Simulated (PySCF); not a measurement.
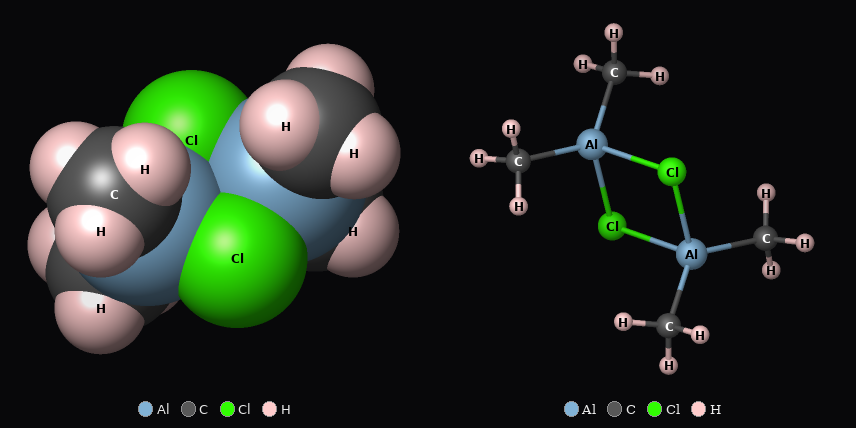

The same structure drawn twice, from different directions.

> What is the molecular formula?

C4H12Al2Cl2, 20 atoms: 4 carbon, 12 hydrogen, 2 aluminium and 2 chlorine.

> Count the bonded pairs by element.

12 C–H, 4 Al–Cl, 4 C–Al. Sticks follow a distance rule.

The parts below concern this one geometry. Atoms keep their numbers from picture to picture. The geometry was computed by an optimisation with PBE0-D3(BJ)/def2-SVP. No frequency run is at hand to confirm it as a minimum.

**Geometry**

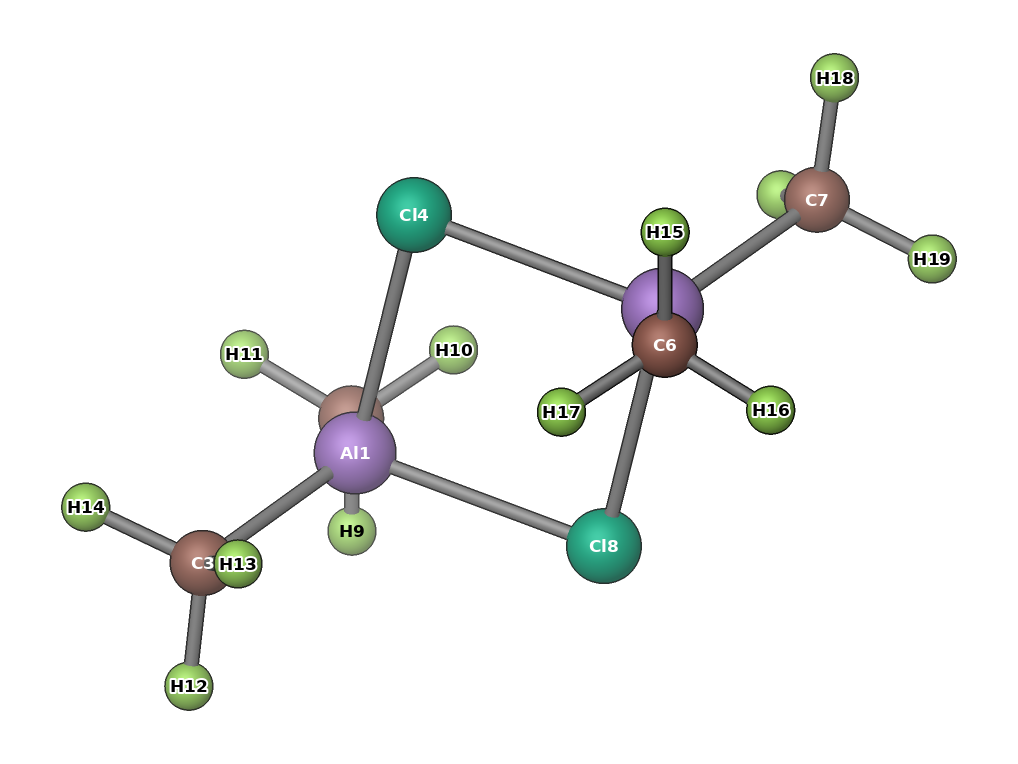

Al5 lies behind C6. The molecule seen nearly along the C6–Al5 bond, C6 in front. Depth is shown by fading: the farther an atom, the more it takes the colour of the background. No frequency run is at hand to confirm it as a minimum.

> What is the torsion angle H15–C6–Al5–Cl4? The sign is positive where the front bond must turn clockwise to cover the back bond.

−72°, synclinal (gauche). The bonds about C6–Al5 are staggered.

**Polarisability**

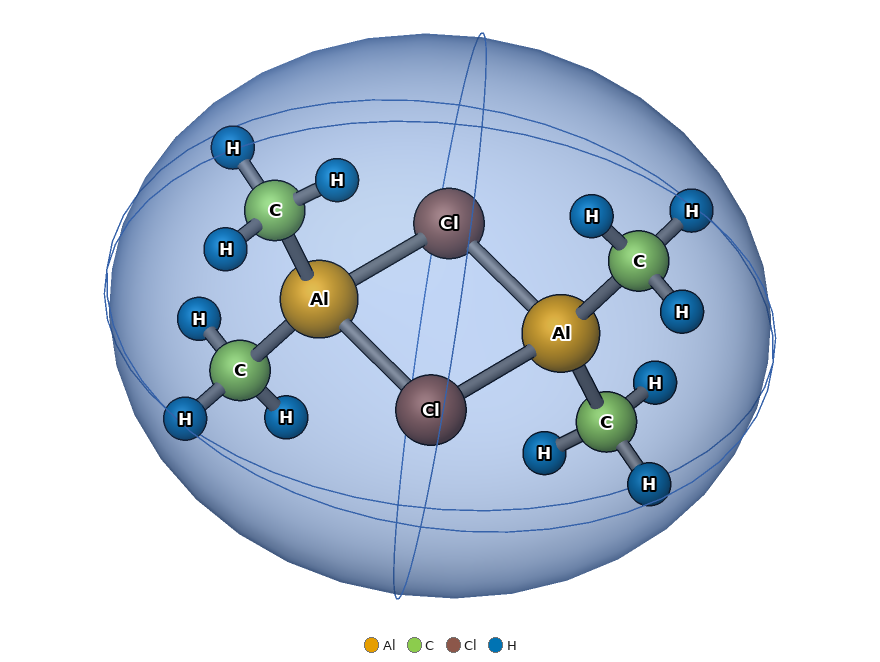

The ellipsoid shows the static dipole polarisability: its half-axes are proportional to the principal values. No frequency run is at hand to confirm it as a minimum. Computed with B3LYP/def2-SVPD (PySCF 2.14.0).

> How large and how anisotropic is the polarisability?

Principal values 113.1, 129.4, 140.8 bohr³; mean 127.8 bohr³ (18.93 Å³); anisotropy 24.1 bohr³, so the longest axis is 1.25 times the shortest.

**NMR shielding**

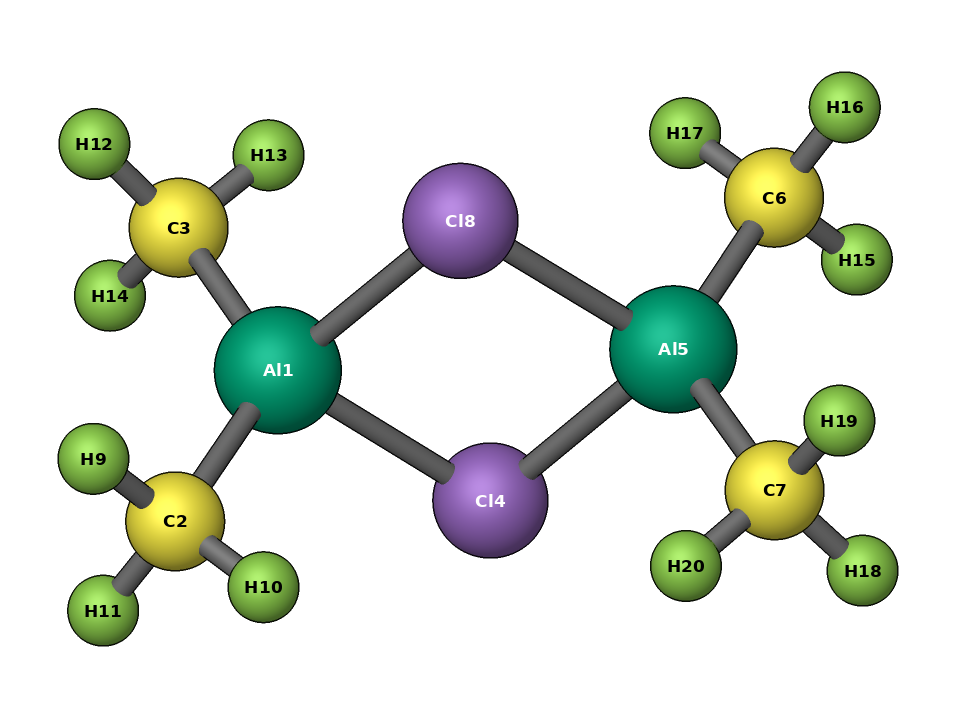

No frequency run is at hand to confirm it as a minimum. Properties computed with GIAO B3LYP/pcSseg-1 (pcSseg-2 on Al) NMR shielding, non-relativistic, gas phase (PySCF 2.14.0). Principal shieldings σ11 ≤ σ22 ≤ σ33, span Ω = σ33 − σ11, skew κ = 3(σiso − σ22)/Ω.

Give the shielding tensors of the Cl atoms.

```csv
atom,σ11,σ22,σ33,σiso,Ω,κ
Cl4,802.8,912.6,932.6,882.6,129.8,−0.69
Cl8,802.4,913.2,932.7,882.8,130.3,−0.70
```

Shieldings and span in ppm.

**Core levels**

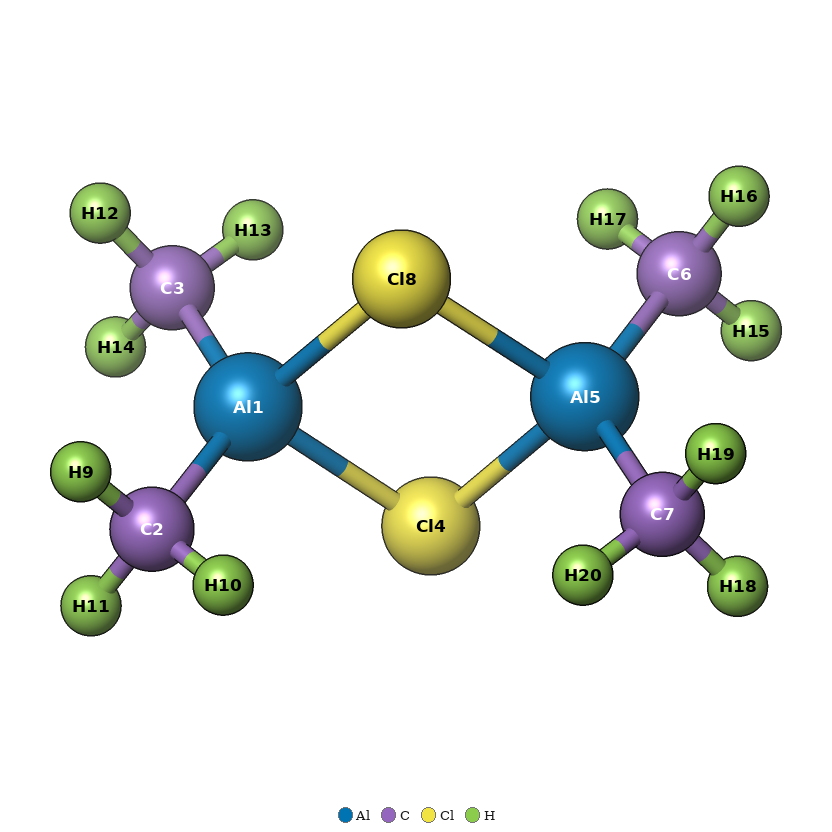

No frequency run is at hand to confirm it as a minimum. Properties computed with delta-SCF UKS SCAN, pcX-2 on the ionised atom (unc-x2c-TZVPall on a metal), pcseg-1 elsewhere, spin-free X2C (PySCF 2.14.0).

Give the core-electron binding energies (to vacuum; p and d levels without spin–orbit splitting) of Al1 1s, Al1 2p, C2 1s, Cl4 1s, Cl4 2p.

```tsv
atom	level	binding energy (eV)
Al1	1s	1566.9
Al1	2p	80.6
C2	1s	289.7
Cl4	1s	2828.7
Cl4	2p	206.6
```

**Excitation**

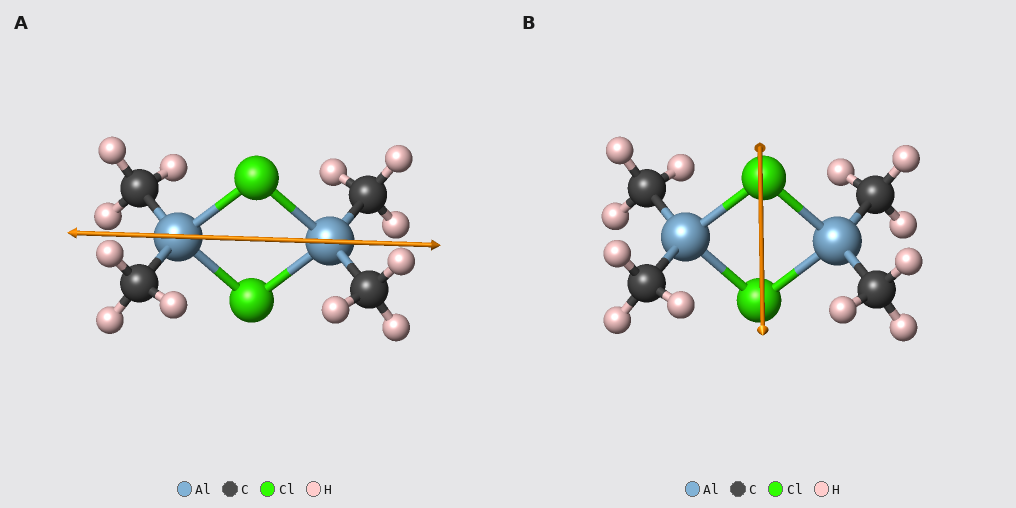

The double arrows show the directions of two transition dipoles from the ground state (lengths mean nothing). No frequency run is at hand to confirm it as a minimum. Method: TDDFT B3LYP/def2-SVPD, vertical, gas phase, core orbitals frozen in the response (PySCF 2.14.0).

> One belongs to singlet state 6 and one to singlet state 7. Which is which?

A: state 7, 7.41 eV (167 nm), oscillator strength 0.18, mainly HOMO−2 → LUMO (weight 0.92).
B: state 6, 7.16 eV (173 nm), oscillator strength 0.017, mainly HOMO−1 → LUMO+2 (weight 0.86).

Timing: 4 timed runs behind this (inputs of 20 atoms) needed 20 s to 2.4 min of wall time each, on 2 threads of AMD EPYC 9R45. For example: B3LYP/pcSseg-1 Al:pcSseg-2 NMR shielding, 20 s; TDDFT B3LYP/def2-SVPD, 39 s; PBE0-D3(BJ)/def2-SVP geometry optimisation, 2.4 min. The times give a sense of scale, and aren't a controlled comparison. The hosts were shared with other jobs, which can slow a run.
